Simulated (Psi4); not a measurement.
**Single-point calculation of BSiH₄O₂F**

System: BSiH₄O₂F, SMILES O[SiH2]B(O)F.
Method: PBE0/cc-pVDZ, RKS (Psi4 1.11).

The geometry comes from this level: PBE0-D4/def2-TZVP.

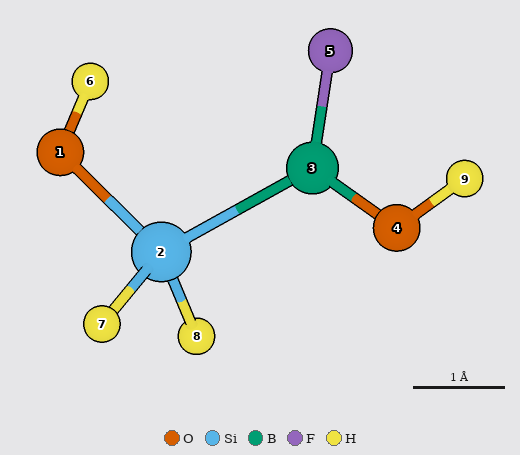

Figure 1. The structure as given in the input (ball-and-stick view, seen at a tilt; atoms are numbered from 1 in the order of the input).

**Input (bfh4o2si.py)**
```python
import psi4

psi4.set_memory(1600000000)
psi4.set_num_threads(1)
psi4.set_output_file('run.log', False)

mol = psi4.geometry("""
0 1
O      1.152500     0.650100     1.703000
Si     0.837600    -0.439800     0.500200
B     -0.701500     0.194000    -0.670900
O     -0.968000    -0.381600    -1.859000
F     -1.488500     1.196900    -0.250400
H      0.401000     1.098100     2.092900
H      2.093300    -0.579800    -0.278100
H      0.493300    -1.781600     1.056300
H     -1.731300    -0.002600    -2.311100
symmetry c1
""")

psi4.set_options({
    'basis': 'cc-pVDZ',
    'reference': 'rks',
    'scf_type': 'df',
    'guess': 'sapgau',
})

e = psi4.energy('pbe0')
print(f'pbe0 energy: {e:.10f} Eh')
```

Run as:
```bash
python bfh4o2si.py
```

**Log**
```
:19:08:54,83 INFO     [psi4.driver.task_planner:259] PLANNING Atomic:  keywords={'GUESS': 'SAPGAU', 'REFERENCE': 'RKS', 'SCF_TYPE': 'DF', 'function_kwargs': {}}
:19:08:54,86 INFO     [psi4.driver.driver:531] Compute energy(): method=pbe0, basis=cc-pvdz, molecule=default, nre=215.3565290371516

    h
    h
    h

    -----------------------------------------------------------------------

    Memory:     1.5 GiB
    Threads:    1
                ecpint, einsums, f̶o̶r̶t̶e̶, gauxc, gcp, g̶d̶m̶a̶, geometric, g̶p̶u̶_̶d̶f̶c̶c̶,
                i̶n̶t̶e̶g̶r̶a̶t̶o̶r̶x̶x̶, i̶p̶i̶, libefp, m̶d̶i̶, m̶p̶2̶d̶, m̶r̶c̶c̶, ooo,
                o̶p̶e̶n̶f̶e̶r̶m̶i̶o̶n̶p̶s̶i̶4̶, pcmsolver, p̶s̶i̶4̶f̶o̶c̶k̶c̶i̶, p̶s̶i̶x̶a̶s̶,
                p̶y̶e̶i̶n̶s̶u̶m̶s̶, r̶e̶s̶p̶, s̶i̶m̶i̶n̶t̶, s̶n̶s̶m̶p̶2̶,
                v̶2̶r̶d̶m̶_̶c̶a̶s̶s̶c̶f̶

   => Loading Basis Set <=

    Name: CC-PVDZ
    Role: ORBITAL
    Keyword: BASIS

         ---------------------------------------------------------
                                   SCF
                              RKS Reference
                        1 Threads,   1525 MiB Core
         ---------------------------------------------------------

  ==> Geometry <==

    Molecular point group: c1
    Full point group: C1

    Geometry (in Angstrom), charge = 0, multiplicity = 1:

       Center              X                  Y                   Z               Mass
    ------------   -----------------  -----------------  -----------------  -----------------
         O            1.241340135156     0.484263674348     1.703852172507    15.994914619570
         SI           0.926440135156    -0.605636325652     0.501052172507    27.976926534650
         B           -0.612659864844     0.028163674348    -0.670047827493    11.009305360000
         O           -0.879159864844    -0.547436325652    -1.858147827493    15.994914619570
         F           -1.399659864844     1.031063674348    -0.249547827493    18.998403162730
         H            0.489840135156     0.932263674348     2.093752172507     1.007825032230
         H            2.182140135156    -0.745636325652    -0.277247827493     1.007825032230
         H            0.582140135156    -1.947436325652     1.057152172507     1.007825032230
         H           -1.642459864844    -0.168436325652    -2.310247827493     1.007825032230

  Running in c1 symmetry.

  Rotational constants: A =      0.23143  B =      0.07968  C =      0.06091 [cm^-1]
  Rotational constants: A =   6938.05847  B =   2388.71020  C =   1826.06606 [MHz]
  Nuclear repulsion =  215.356529037151603

  Charge       = 0
  Multiplicity = 1
  Electrons    = 48
  Nalpha       = 24
  Nbeta        = 24

  ==> Algorithm <==

  SCF Algorithm Type is DF.
  DIIS enabled.
  MOM disabled.
  Fractional occupation disabled.
  Guess Type is SAPGAU.
  Energy threshold   = 1.00e-06
  Density threshold  = 1.00e-06
  Integral threshold = 1.00e-12

  ==> Primary Basis <==

  Basis Set: CC-PVDZ
    Blend: CC-PVDZ
    Number of shells: 44
    Number of basis functions: 94
    Number of Cartesian functions: 99
    Spherical Harmonics?: true
    Max angular momentum: 2

  ==> DFT Potential <==

   => LibXC <=

    Version 7.1.2

   => Composite Functional: PBE0 <=

    PBE0 Hyb-GGA Exchange-Correlation Functional

    Deriv               =              1
    GGA                 =           TRUE
    Meta                =          FALSE

    Exchange Hybrid     =           TRUE
    MP2 Hybrid          =          FALSE

   => Exchange Functionals <=

    0.7500   Perdew, Burke & Ernzerhof

   => Exact (HF) Exchange <=

    0.2500               HF

   => Correlation Functionals <=

    1.0000   Perdew, Burke & Ernzerhof

   => LibXC Density Thresholds  <==

    XC_HYB_GGA_XC_PBEH:  1.00E-15

   => Molecular Quadrature <=

    Radial Scheme          =       TREUTLER
    Pruning Scheme         =           NONE
    Nuclear Scheme         =       TREUTLER

    Blocking Scheme        =         OCTREE
    BS radius alpha        =              1
    Pruning alpha          =              1
    Radial Points          =             75
    Spherical Points       =            302
    Total Points           =         194220
    Total Blocks           =           1497
    Max Points             =            256
    Max Functions          =             94
    Weights Tolerance      =       1.00E-15

   => Loading Basis Set <=

    Name: (CC-PVDZ AUX)
    Role: JKFIT
    Keyword: DF_BASIS_SCF

   => Loading Basis Set <=

    Name: SAP_HELFEM_LARGE
    Role: ORBITAL
    Keyword: SAPGAU_BASIS

  ==> Integral Setup <==

  DFHelper Memory: AOs need 0.034 GiB; user supplied 0.714 GiB.
  SCF_SUBTYPE=INCORE selected. In-core MEM_DF algorithm will be used.
  Using in-core AOs.

  ==> MemDFJK: Density-Fitted J/K Matrices <==

    J tasked:                   Yes
    K tasked:                   Yes
    wK tasked:                   No
    Memory [MiB]:               731
    Algorithm:                 Core
    Schwarz Cutoff:           1E-12
    Mask sparsity (%):       3.4631
    Fitting Condition:        1E-10

   => Auxiliary Basis Set <=

  Basis Set: (CC-PVDZ AUX)
    Blend: CC-PVDZ-JKFIT
    Number of shells: 168
    Number of basis functions: 484
    Number of Cartesian functions: 554
    Spherical Harmonics?: true
    Max angular momentum: 3

  Cached 100.0% of DFT collocation blocks in 0.403 [GiB].

  Minimum eigenvalue in the overlap matrix is 5.1863668148E-03.
  Reciprocal condition number of the overlap matrix is 1.2332205231E-03.
    Using symmetric orthogonalization.

  ==> Pre-Iterations <==

   -------------------------------------------------------
    Irrep   Nso     Nmo     Nalpha   Nbeta   Ndocc  Nsocc
   -------------------------------------------------------
     A         94      94      24      24      24       0
   -------------------------------------------------------
    Total      94      94      24      24      24       0
   -------------------------------------------------------

  ==> Iterations <==

                           Total Energy        Delta E     RMS |[F,P]|

   @DF-RKS iter   1:  -565.83801050668910   -5.65838e+02   1.40014e-02 DIIS/ADIIS
   @DF-RKS iter   2:  -565.57932016848440    2.58690e-01   1.72551e-02 DIIS/ADIIS
   @DF-RKS iter   3:  -566.73175514921456   -1.15243e+00   3.11597e-03 DIIS/ADIIS
   @DF-RKS iter   4:  -566.76454825504572   -3.27931e-02   1.29189e-03 DIIS/ADIIS
   @DF-RKS iter   5:  -566.77097129125968   -6.42304e-03   1.16584e-04 DIIS/ADIIS
   @DF-RKS iter   6:  -566.77101963419329   -4.83429e-05   6.11966e-05 DIIS
   @DF-RKS iter   7:  -566.77103057877423   -1.09446e-05   1.78884e-05 DIIS
   @DF-RKS iter   8:  -566.77103168643737   -1.10766e-06   2.69545e-06 DIIS
   @DF-RKS iter   9:  -566.77103172111708   -3.46797e-08   8.13640e-07 DIIS
  Energy and wave function converged.

  ==> Post-Iterations <==

   Electrons on quadrature grid:
      Ntotal   =   48.0000164095 ; deviation = 1.641e-05

    Orbital Energies [Eh]
    ---------------------

    Doubly Occupied:

       1A    -66.272229     2A    -24.791302     3A    -19.253037
       4A    -19.211386     5A     -6.860567     6A     -5.342159
       7A     -3.677664     8A     -3.675138     9A     -3.674644
      10A     -1.247470    11A     -1.076685    12A     -1.026258
      13A     -0.611365    14A     -0.571680    15A     -0.558264
      16A     -0.501234    17A     -0.478964    18A     -0.456340
      19A     -0.399741    20A     -0.387571    21A     -0.382346
      22A     -0.375679    23A     -0.317910    24A     -0.291853

    Virtual:

      25A     -0.007461    26A      0.021967    27A      0.064733
      28A      0.092889    29A      0.116551    30A      0.137791
      31A      0.157173    32A      0.178849    33A      0.225014
      34A      0.285453    35A      0.320791    36A      0.326392
      37A      0.368051    38A      0.382112    39A      0.397742
      40A      0.423717    41A      0.454233    42A      0.470157
      43A      0.519261    44A      0.549526    45A      0.618295
      46A      0.651081    47A      0.658929    48A      0.751114
      49A      0.779506    50A      0.812647    51A      0.846501
      52A      0.902555    53A      0.940057    54A      0.977545
      55A      0.991303    56A      1.041952    57A      1.055718
      58A      1.099467    59A      1.159641    60A      1.244135
      61A      1.274414    62A      1.303121    63A      1.331815
      64A      1.368581    65A      1.386425    66A      1.399270
      67A      1.457887    68A      1.508859    69A      1.532018
      70A      1.583955    71A      1.643328    72A      1.681087
      73A      1.879080    74A      1.901875    75A      1.943644
      76A      2.019663    77A      2.133411    78A      2.164157
      79A      2.269595    80A      2.721811    81A      2.804871
      82A      2.859974    83A      2.912855    84A      2.938275
      85A      2.970544    86A      3.085090    87A      3.217957
      88A      3.584924    89A      3.590929    90A      3.632817
      91A      3.662607    92A      3.742365    93A      3.897882
      94A      4.045764

    Final Occupation by Irrep:
              A
    DOCC [    24 ]
    NA   [    24 ]
    NB   [    24 ]

  @DF-RKS Final Energy:  -566.77103172111708

   => Energetics <=

    Nuclear Repulsion Energy =            215.3565290371516028
    One-Electron Energy =               -1212.3764741399386367
    Two-Electron Energy =                 471.0241868858597059
    DFT Exchange-Correlation Energy =     -40.7752735041897409
    Empirical Dispersion Energy =           0.0000000000000000
    VV10 Nonlocal Energy =                  0.0000000000000000
    Total Energy =                       -566.7710317211169695

Computation Completed

Properties will be evaluated at   0.000000,   0.000000,   0.000000 [a0]

Properties computed using the SCF density matrix

 Multipole Moments:

 ------------------------------------------------------------------------------------
     Multipole            Electronic (a.u.)      Nuclear  (a.u.)        Total (a.u.)
 ------------------------------------------------------------------------------------

 L = 1.  Multiply by 2.5417464519 to convert [e a0] to [Debye]
 Dipole X            :         -4.3012963            3.4374619           -0.8638344
 Dipole Y            :          3.0072781           -2.8216325            0.1856455
 Dipole Z            :         -1.7789212            1.4127673           -0.3661539
 Magnitude           :                                                    0.9564219

 ------------------------------------------------------------------------------------

	total time  =          6 seconds =       0.10 minutes
```

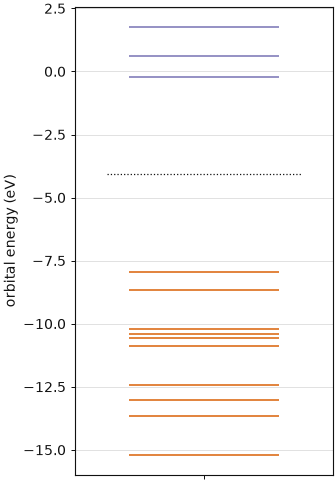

Figure 2. Orbital energies near the frontier; the dotted line parts filled from empty levels, and levels within 0.02 eV of each other stand side by side. Highest filled −7.94 eV, lowest empty −0.20 eV, 7.74 eV apart.

**Results in brief**

| quantity | value |
| --- | --- |
| outcome | converged |
| total energy | −566.771032 hartree |
| basis functions | 94 |
| HOMO | −7.94 eV |
| LUMO | −0.20 eV |
| dipole moment | 2.43 D |
| hardware | 1 thread of AMD EPYC (Zen 3), 24 GiB of memory available, shared host |
| wall time | 7.5 s |
| peak memory | 0.66 GiB |
